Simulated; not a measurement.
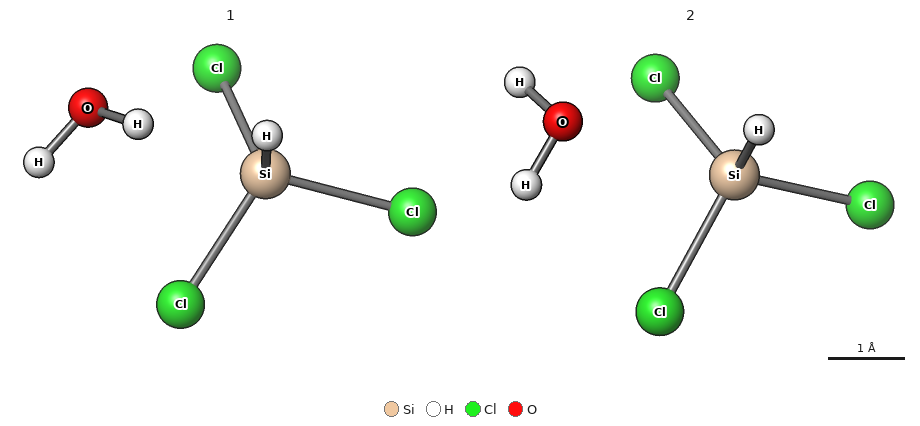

Two geometries of SiH3OCl3, drawn at one scale. One is the start of a relaxation, the other its converged end. Style: ball-and-stick. Shown from a free direction.

Method: RKS r2SCAN/6-31G*. Settings: no spin polarisation; force threshold 0.03 eV/Å; at most 50 steps.

### Which geometry has the lower energy?

Structure 2 is the relaxed one. The run was meant to prepare an end point of a later path (reaction) calculation, from a guessed geometry; whether the relaxed structure still is that end point isn't judged here. The atom that moves furthest after the best rigid fit is an H atom (1.27 Å). By element the largest moves are H 1.27 Å, Cl 0.47 Å, O 0.39 Å, Si 0.16 Å. Some distances before and after: Cl–Si 2.036 → 2.056 Å, H–O 0.985 → 0.970 Å. Among the angles between lasting bonds that change: H–Si–Cl 110.3° → 113.0°. The energy falls by 4.26 kcal/mol in 19 accepted moves (22 points after the start). The largest force component goes from 0.81 to 0.025 eV/Å. The line search rejected the trial steps at points 4, 8, 11 of the run, counted from 0. The forces were under the threshold at step 16 (counted from 0), but the run went on from there. Cost: 54 s on 4 threads of Arm Neoverse V1, with other jobs on the host, peak memory 0.18 GiB.
